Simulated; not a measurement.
# Ga2Se3 (alpha (ferroelectric) quintuple layer): G0W0 under other settings

Aim: change settings of a G0W0 run on Ga2Se3 (alpha (ferroelectric) quintuple layer) and see what moves.

Calculated with an electronic-structure code; G0W0 on PBE, plane waves, PAW; PAW set soft_1.

In doubt: GW ran without a cut-off Coulomb interaction for the vacuum (step 4), so the values of those runs are not to be relied on.

**1. The starting structure**

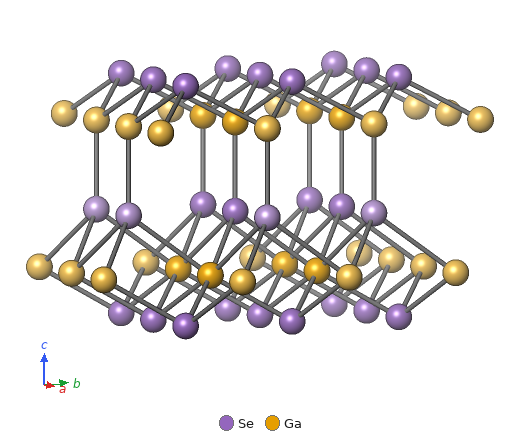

Start, viewed from the side, with the c axis up; selenium purple, gallium orange. 2×2×1 cells are drawn. Some periodic images of atoms are drawn too.

The cell holds 5 atoms: 3 Se and 2 Ga. Its edges and angles: a = 3.842 Å, b = 3.842 Å, c = 35.900 Å, α = 90.0°, β = 90.0°, γ = 120.0°. Vacuum lies along c.

The structure was relaxed with PBE. The runs that relaxed it are not among those shown. The Coulomb interaction is cut off across the vacuum.

**2. The base run: 3×3×1 mesh, 253 empty bands, screening to 39 eV, PAW set soft_1 files**

Now the one-shot GW correction: screening in the RPA, then the self-energy of the levels asked for. This step takes PAW set soft_1 files.

File input.yaml:

```yaml
crystal:
  lattice:
    - [3.8423570834, 0.0, 0.0]
    - [-1.9211785417, 3.3275788446, 0.0]
    - [0.0, 0.0, 35.9]
  atoms:
    - { symbol: Se, position: [0.0, 0.0, 0.5884270315] }
    - { symbol: Ga, position: [0.3333333333, 0.6666666667, 0.556571838] }
    - { symbol: Se, position: [0.3333333333, 0.6666666667, 0.4908311595] }
    - { symbol: Ga, position: [0.6666666667, 0.3333333333, 0.4462090722] }
    - { symbol: Se, position: [0.0, 0.0, 0.4115729685] }
  periodic: [true, true, false]
kpoints:
  mp_grid: { grid: [3, 3, 1] }
hamiltonian:
  xc: pbe
  pseudopotentials: { kind: paw, paw: { folder: soft_1 } }
scf:
  occupations: { method: fixed }
gw:
  n_empty_bands: 253
  ecut_chi: 39.0
  qp_bands: [v2, c2]
  qp_kpoints: band_edges
  screening: { model: contour_deformation }
```

Launch:

```console
$ dft run input.yaml --threads 4 --pin off --max-ram 17510MiB --backend cpu --events-out ev --progress --plain --runs-dir out
```

Numbers of over 12 decimals in the logs are rounded to 6 here.

Output:

```text
Engine: dft, aarch64-unknown-linux-gnu
Pseudopotentials: kind: paw
Pseudopotential: Se, paw, valence charge 16, recommended cutoff 420 eV (normal), soft_1/Se.paw
Pseudopotential: Ga, paw, valence charge 13, recommended cutoff 420 eV (normal), soft_1/Ga.paw
Functional definition: PBE
  parameter kappa = 0.804
  parameter beta = 0.066725
  exchange = pbe_x(kappa = kappa, mu = beta*pi^2/3)
  correlation = pbe_c(beta = beta)
Crystal: 5 atoms, lattice volume = 459.008 Å³
Basis set: ecut = 420 eV, 8927 PW (Γ)
Bands: 45, of which v1, the nominal top of the filled ones, is band 37 counted from 1 (36 counted from 0)
Symmetry: 6 space group operations
Space group: P3m1 (ITA 156), of the structure as read, at distance tolerance 7.7e-5 Å
k-points: 3 of 9 (time reversal used)
Non-local potential: Se, projectors of the file, l = 0: 2, l = 1: 2, l = 2: 3, l = 3: 1
Non-local potential: Ga, projectors of the file, l = 0: 2, l = 1: 2, l = 2: 3, l = 3: 1
PAW form: soft (Blöchl's): semilocal exchange-correlation on the pseudo side does not see the compensation charge
PAW one-centre angular grid: Se, 590 points (default); XC on 64 Gauss nodes
PAW one-centre angular grid: Ga, 590 points (default); XC on 64 Gauss nodes
Initial density: superposition of atomic densities (neutral atoms: chi_scale 0, normalization atom)
Initial wavefunctions: pseudopotential atomic-orbital guess
Functional: x = pbe(κ = 0.804, μ = 0.219515), c = pbe(β = 0.066725)
SCF iter   1: F=—  HF=-23975.842680 eV  |F-HF|=—  |Δ(HF+E_count)|=         —  Δρ=2.02e-2  dr2=2.50e0  ethr=3.10e-3  ⟨swp⟩=6.0  Hψ=505  notcnv=0  defer=18
preconditioner: auto → Resta (q_TF=auto, 2.013 Å⁻¹)  ε∞=1.7  [insulator: Δε(μ)=1.776 eV  Ē_g=13.939 eV  n_scr=64 (ndim 8)  ℏωp=11.5 eV  f_vac=0.722  ε∞_Penn≈1.7  vacuum switching on, ρ_ref=1.4e-2 e/Å³]
SCF iter   2: F=—  HF=-23975.666055 eV  |F-HF|=—  |Δ(HF+E_count)|=   1.77e-1  Δρ=1.17e-2  dr2=1.07e1  ethr=3.10e-3  ⟨swp⟩=4.7  Hψ=260  notcnv=0  defer=18  recentre
SCF iter   3: F=—  HF=-23975.749232 eV  |F-HF|=—  |Δ(HF+E_count)|=   8.32e-2  Δρ=1.35e-2  dr2=4.19e0  ethr=3.10e-3  ⟨swp⟩=3.7  Hψ=204  notcnv=0  defer=18
SCF iter   4: F=—  HF=-23975.366115 eV  |F-HF|=—  |Δ(HF+E_count)|=   3.83e-1  Δρ=5.84e-3  dr2=7.63e-1  ethr=3.10e-3  ⟨swp⟩=2.0  Hψ=175  notcnv=0  defer=18
SCF iter   5: F=—  HF=-23975.319068 eV  |F-HF|=—  |Δ(HF+E_count)|=   4.70e-2  Δρ=1.95e-3  dr2=1.66e-1  ethr=1.03e-3  ⟨swp⟩=3.0  Hψ=174  notcnv=0  defer=18
SCF iter   6: F=—  HF=-23975.304953 eV  |F-HF|=—  |Δ(HF+E_count)|=   1.41e-2  Δρ=5.93e-4  dr2=9.33e-3  ethr=2.24e-4  ⟨swp⟩=2.3  Hψ=192  notcnv=0  defer=18
SCF iter   7: F=—  HF=-23975.303689 eV  |F-HF|=—  |Δ(HF+E_count)|=   1.26e-3  Δρ=2.32e-4  dr2=1.14e-3  ethr=1.26e-5  ⟨swp⟩=3.0  Hψ=219  notcnv=0  defer=18
[...]
SCF iter  12: F=-23975.303572 eV  HF=-23975.303572 eV  |F-HF|=5.97e-8  |Δ(HF+E_count)|=   3.04e-7  Δρ=2.14e-6  dr2=8.64e-8  ethr=1.35e-10  ⟨swp⟩=19.0  Hψ=738  notcnv=0
SCF 1 converged in 12 iterations: F = -23975.303572 eV  dr2 = 8.64e-8
[...]
NSCF: frozen V_eff on 3 k-points
G₀W₀ screening: q 1/3
[... further progress lines ...]
NSCF: frozen V_eff on 1 k-points
SCF converged after 12 iterations
Free energy (F): -23975.303572 eV
Harris-Foulkes:  -23975.303572 eV  (|F-HF|=5.97e-8)
Internal energy: -23975.303572 eV  (E = F + TS)
E sigma→0 (E₀):  -23975.303572 eV
Fermi energy:    -5.546125 eV
--- Per-component energies (eV) ---
  E_band       = -2233.399169
  E_kinetic    = 555.149063
  E_local      = -250107.511113  (includes V_loc(G=0)·N_el)
  E_nonlocal   = -1246.890256
  E_hartree    = 125166.184463
  E_xc         = -380.293620
  E_vxc        = -380.939448  (∫ρ·V_xc dr)
  E_paw        = -10377.319016  (= ΣΔE_a)
  E_vpaw       = -1385.579340  (= ΣTr[D̂ρ^β])
  E_aug_tail   = -0.001574  (compensation charges beyond the density's cutoff)
  E_ewald      = 112415.378479
  E_smearing   = -0.000000  (= −TS)
  E_closure    = -0.000000  (closes the sum)
  Σ components = -23975.303572   (vs F -23975.303572, Δ=0.00e0)
--- Band table (eV) ---
  k-point 0: bands = [... 33 lower, -5.7858, -5.7858, -5.5803, -5.5803, -4.4704, -3.5603, -1.7542 (-1.7542°), -0.9684 (-0.9683°), ... 4 higher]
  k-point 1: bands = [... 33 lower, -7.2894, -7.1974, -6.4347, -5.5461, -3.9398, -3.3689, -2.1220, -0.6963 (-0.6963°), ... 4 higher]
  k-point 2: bands = [... 33 lower, -8.0838, -7.7240, -7.3517, -5.8680, -3.4032, -2.8748, -1.2306, -0.3544, ... 4 higher]
  ° read free of the cell's end (the report's vacuum.weakly_bound_levels)
--- G₀W₀: contour deformation, 7 samples at zero and on the imaginary axis and 1 off it, 9 q-points, 253 empty bands' worth ---
  eigenvalues of the whole cell's RPA ε∞ on this k-mesh (on a slab, of 1 + 4πα/V) = 1.2235, 5.7242, 5.7242; static W/v taken at q = 0 is 0.342311
  gw.qp_kpoints: band_edges: 3 of 3 stored k-points solved, in 1 pass; an edge of the gap read off the rows below is read off those points alone
    ik  band        ε_KS         Σx   Σc(E_QP)       V_xc       Z   E_QP_lin       E_QP  E_QP is
     0    36     -5.5803   -18.0731     2.5418   -15.4364  0.7111    -5.6756    -5.6752  root
     0    37     -5.5803   -18.0731     2.5418   -15.4364  0.7111    -5.6756    -5.6752  root
     0    38     -4.4704   -10.2270    -3.1654   -13.9329  0.7388    -3.9169    -3.9300  root
     0    39     -3.5603   -10.0099    -3.6244   -14.3465  0.7242    -2.8307    -2.8482  root
     1    36     -6.4347   -16.5121     2.3477   -14.1266  0.6872    -6.4725    -6.4724  root
     1    37     -5.5461   -17.9491     2.4523   -15.4204  0.7103    -5.6227    -5.6225  root
     1    38     -3.9398    -9.7055    -3.1616   -13.3680  0.7350    -3.4280    -3.4389  root
     1    39     -3.3689    -9.5319    -3.5456   -13.6827  0.7282    -2.7464    -2.7637  root
     2    36     -7.3517   -16.9087     2.4149   -14.4748  0.6676    -7.3707    -7.3707  root
     2    37     -5.8680   -16.9269     2.3835   -14.4652  0.6999    -5.9465    -5.9463  root
     2    38     -3.4032    -9.2533    -3.2252   -12.9202  0.7343    -2.9522    -2.9616  root
     2    39     -2.8748   -10.5568    -3.3759   -14.5708  0.7293    -2.2149    -2.2367  root
```

Wall time 39 s (4 threads of Arm Neoverse V1, shared host); peak memory 2.3 GiB.

Numbers from this step:

* bands summed: 290
* plane waves in the screening matrix: 211
* q-points in the mesh: 9
* G0W0 gap on the mesh: 1.693 eV
* k of the valence top: 0, 0.3333, 0
* k of the conduction bottom: 0, 0, 0
* starting gap on the mesh: 1.076 eV
* Z at the valence top: 0.7103
* Z at the conduction bottom: 0.7388
* least direct G0W0 gap on the computed points: 1.745 eV

The gap on the mesh goes from 1.08 eV to 1.69 eV, a correction of +0.62 eV. Between the two edge states, bare exchange in place of the xc potential would open the gap by 6.23 eV, and correlation takes back 5.62 eV.

**3. Variant: taller cell**

The cell differs from the one that the last finished run ended in (c 35.900 → 47.900 Å).

input.yaml, the sections that differ from step 2:

```yaml
crystal:
  lattice:
    - [3.8423570834, 0.0, 0.0]
    - [-1.9211785417, 3.3275788446, 0.0]
    - [0.0, 0.0, 47.9]
  atoms:
    - { symbol: Se, position: [0.0, 0.0, 0.5662741217] }
    - { symbol: Ga, position: [0.3333333333, 0.6666666667, 0.5423993525] }
    - { symbol: Se, position: [0.3333333333, 0.6666666667, 0.493128155] }
    - { symbol: Ga, position: [0.6666666667, 0.3333333333, 0.4596848788] }
    - { symbol: Se, position: [0.0, 0.0, 0.4337258783] }
  periodic: [true, true, false]
gw:
  n_empty_bands: 338
  ecut_chi: 39.0
  qp_bands: [v2, c2]
  qp_kpoints: band_edges
  screening: { model: contour_deformation }
# kpoints, hamiltonian, scf: as in step 2
```

Output:

```text
[...]
Crystal: 5 atoms, lattice volume = 612.437 Å³
Basis set: ecut = 420 eV, 11921 PW (Γ)
Bands: 45, of which v1, the nominal top of the filled ones, is band 37 counted from 1 (36 counted from 0)
[... 1 set-up line as in the run before ...]
[...]
k-points: 3 of 9 (time reversal used)
[...]
SCF iter   1: F=—  HF=-23975.842903 eV  |F-HF|=—  |Δ(HF+E_count)|=         —  Δρ=1.75e-2  dr2=2.50e0  ethr=3.10e-3  ⟨swp⟩=6.3  Hψ=508  notcnv=0  defer=18
[...]
SCF iter  14: F=-23975.303582 eV  HF=-23975.303582 eV  |F-HF|=4.59e-8  |Δ(HF+E_count)|=   6.00e-9  Δρ=8.57e-7  dr2=5.08e-8  ethr=1.35e-10  ⟨swp⟩=2.0  Hψ=338  notcnv=0
SCF 1 converged in 14 iterations: F = -23975.303582 eV  dr2 = 5.08e-8
[...]
NSCF: frozen V_eff on 3 k-points
G₀W₀ screening: q 1/3
[... further progress lines ...]
[...]
SCF converged after 14 iterations
Free energy (F): -23975.303582 eV
[...]
Internal energy: -23975.303582 eV  (E = F + TS)
E sigma→0 (E₀):  -23975.303582 eV
Fermi energy:    -5.546222 eV
[...]
--- Band table (eV) ---
  k-point 0: bands = [... 33 lower, -5.7860, -5.7860, -5.5804, -5.5804, -4.4703, -3.5604, -1.7543 (-1.7543°), -0.9682 (-0.9682°), ... 4 higher]
  k-point 1: bands = [... 33 lower, -7.2893, -7.1976, -6.4348, -5.5462, -3.9398, -3.3689, -2.1219, -0.6963 (-0.6963°), ... 4 higher]
  k-point 2: bands = [... 33 lower, -8.0839, -7.7238, -7.3518, -5.8681, -3.4033, -2.8747, -1.2305, -0.3543, ... 4 higher]
  ° read free of the cell's end (the report's vacuum.weakly_bound_levels)
[...]
0    36     -5.5804   -18.0728     2.5394   -15.4362  0.7111    -5.6780    -5.6776  root
     0    37     -5.5804   -18.0728     2.5394   -15.4362  0.7111    -5.6780    -5.6776  root
     0    38     -4.4703   -10.2272    -3.1686   -13.9330  0.7387    -3.9203    -3.9332  root
     0    39     -3.5604   -10.0098    -3.6277   -14.3464  0.7242    -2.8344    -2.8516  root
     1    36     -6.4348   -16.5123     2.3451   -14.1267  0.6872    -6.4754    -6.4752  root
     1    37     -5.5462   -17.9491     2.4499   -15.4204  0.7103    -5.6252    -5.6250  root
     1    38     -3.9398    -9.7057    -3.1648   -13.3682  0.7350    -3.4315    -3.4421  root
     1    39     -3.3689    -9.5319    -3.5491   -13.6828  0.7282    -2.7501    -2.7672  root
     2    36     -7.3518   -16.9088     2.4125   -14.4749  0.6675    -7.3733    -7.3733  root
     2    37     -5.8681   -16.9270     2.3811   -14.4652  0.6998    -5.9492    -5.9489  root
     2    38     -3.4033    -9.2536    -3.2282   -12.9205  0.7343    -2.9553    -2.9646  root
     2    39     -2.8747   -10.5567    -3.3793   -14.5707  0.7292    -2.2184    -2.2400  root
```

It took 82 s on 4 threads; peak memory 3.6 GiB; 4.9 min of CPU time.

The G0W0 gap on the mesh is 1.692 eV.

Against the base:

```tsv
setting	base	variant
empty bands	253	338
cell height (Å)	35.9	47.9
```

```tsv
quantity	variant	base
starting gap on the mesh	1.076	1.076
G0W0 gap on the mesh	1.692	1.693
least direct G0W0 gap on the computed points	1.744	1.745
Z at the valence top	0.710	0.710
Z at the conduction bottom	0.739	0.739
```

**4. Variant: repeated sheets, Coulomb interaction not cut**

The cell differs from the one that the last finished run ended in (c 47.900 → 22.400 Å).

input.yaml, the sections that differ from step 3:

```yaml
crystal:
  lattice:
    - [3.8423570834, 0.0, 0.0]
    - [-1.9211785417, 3.3275788446, 0.0]
    - [0.0, 0.0, 22.4]
  atoms:
    - { symbol: Se, position: [0.0, 0.0, 0.6417201085] }
    - { symbol: Ga, position: [0.3333333333, 0.6666666667, 0.5906664725] }
    - { symbol: Se, position: [0.3333333333, 0.6666666667, 0.4853052957] }
    - { symbol: Ga, position: [0.6666666667, 0.3333333333, 0.4137904327] }
    - { symbol: Se, position: [0.0, 0.0, 0.3582798915] }
  periodic: [true, true, true]
gw:
  n_empty_bands: 158
  ecut_chi: 39.0
  qp_bands: [v2, c2]
  qp_kpoints: band_edges
  screening: { model: contour_deformation }
# kpoints, hamiltonian, scf: as in step 3
```

Output:

```text
[...]
Crystal: 5 atoms, lattice volume = 286.401 Å³
Basis set: ecut = 420 eV, 5583 PW (Γ)
Bands: 45, of which v1, the nominal top of the filled ones, is band 37 counted from 1 (36 counted from 0)
[... 1 set-up line as in the run before ...]
[...]
k-points: 3 of 9 (time reversal used)
[...]
SCF iter   1: F=—  HF=-23975.842620 eV  |F-HF|=—  |Δ(HF+E_count)|=         —  Δρ=2.56e-2  dr2=2.34e0  ethr=3.10e-3  ⟨swp⟩=5.0  Hψ=461  notcnv=0  defer=18
[...]
SCF iter  11: F=-23975.306056 eV  HF=-23975.306056 eV  |F-HF|=1.47e-8  |Δ(HF+E_count)|=   8.07e-9  Δρ=2.25e-6  dr2=1.72e-8  ethr=1.35e-10  ⟨swp⟩=4.0  Hψ=389  notcnv=0
SCF 1 converged in 11 iterations: F = -23975.306056 eV  dr2 = 1.72e-8
[...]
G₀W₀ screening: q 1/3
[... further progress lines ...]
[...]
SCF converged after 11 iterations
Free energy (F): -23975.306056 eV
[...]
Internal energy: -23975.306056 eV  (E = F + TS)
E sigma→0 (E₀):  -23975.306056 eV
Fermi energy:    -0.336624 eV
[...]
--- Band table (eV) ---
  k-point 0: bands = [... 33 lower, -0.5821, -0.5821, -0.3675, -0.3675, 0.7549, 1.6468, 3.4569, 4.2552, ... 4 higher]
  k-point 1: bands = [... 33 lower, -2.0670, -1.9893, -1.2312, -0.3366, 1.2762, 1.8508, 3.1009, 4.5251, ... 4 higher]
  k-point 2: bands = [... 33 lower, -2.8744, -2.4965, -2.1415, -0.6627, 1.8095, 2.3493, 3.9929, 4.8673, ... 4 higher]
[...]
0    36     -0.3675   -18.1119     2.6248   -15.4288  0.7151    -0.4258    -0.4256  root
     0    37     -0.3675   -18.1119     2.6248   -15.4288  0.7151    -0.4258    -0.4256  root
     0    38      0.7549   -10.0603    -3.2342   -13.9473  0.7429     1.4261     1.4077  root
     0    39      1.6468    -9.9671    -3.6357   -14.3316  0.7302     2.3929     2.3755  root
     1    36     -1.2312   -16.6837     2.4820   -14.1269  0.6910    -1.3063    -1.3060  root
     1    37     -0.3366   -18.0203     2.5454   -15.4199  0.7142    -0.3916    -0.3914  root
     1    38      1.2762    -9.5976    -3.2041   -13.3800  0.7392     1.8682     1.8545  root
     1    39      1.8508    -9.4704    -3.5687   -13.6853  0.7328     2.5156     2.4970  root
     2    36     -2.1415   -17.0759     2.5433   -14.4783  0.6671    -2.1960    -2.1958  root
     2    37     -0.6627   -17.0462     2.4978   -14.4662  0.7037    -0.7451    -0.7449  root
     2    38      1.8095    -9.1665    -3.2632   -12.9399  0.7385     2.3317     2.3198  root
     2    39      2.3493   -10.3950    -3.4340   -14.5725  0.7330     3.1212     3.0927  root
```

Elapsed: 13 s, on 4 threads; peak memory 1.2 GiB; 46 s of CPU time.

Against the base:

```tsv
setting	base	variant
empty bands	253	158
cell height (Å)	35.9	22.4
Coulomb cut-off	across the vacuum	none
```

```tsv
quantity	variant	base
starting gap on the mesh	1.092	1.076
G0W0 gap on the mesh	1.799	1.693
least direct G0W0 gap on the computed points	1.833	1.745
Z at the valence top	0.714	0.710
Z at the conduction bottom	0.743	0.739
```

**5. Outcome**

| Quantity | Value |
| --- | --- |
| base | 1.69 eV, 39 s |
| taller cell | 1.69 eV, 82 s |
| repeated sheets, Coulomb interaction not cut | 1.80 eV, 13 s |

**Reading.** Taller cell: the gap moves by −0.001 eV and the time by a factor of 2.1. The variant differs from the base in empty bands and cell height together, so the change can't be laid to one of them. Repeated sheets, Coulomb interaction not cut: the gap moves by +0.11 eV and the time by a factor of 0.33; such settings are too crude to quote. The variant differs from the base in empty bands, cell height and Coulomb cut-off together, so the change can't be laid to one of them. All runs here use a coarse mesh and modest cutoffs; they test settings and are not final values. Mesh or cutoff lie under what a gap needs, so these runs test behaviour and cost; their gaps are not to be quoted. The mesh in the plane is coarse for a sheet; gap and any exciton binding can still move on denser ones. The many-body steps are scalar-relativistic: spin-orbit coupling is not in them.

[Paths, hosts, dates, memory and timing lines, banners, echoed tables and standing remarks are left out of the program output.]

[Logs are printed without paths, hosts, clocks, repeated set-up lines and the standing remarks that a program may print on its own settings, such as how far it seeks lower states.]

[Runs of the session that timed out or met a known fault of the program may be left out.]

[Cells called generated may have been cut or substituted from an entry of the Crystallography Open Database or the Materials Project.]

[Hosts, paths, dates, database ids (printed as entryN), source tags and the programs' standing remarks are cut or masked in the printed files.]
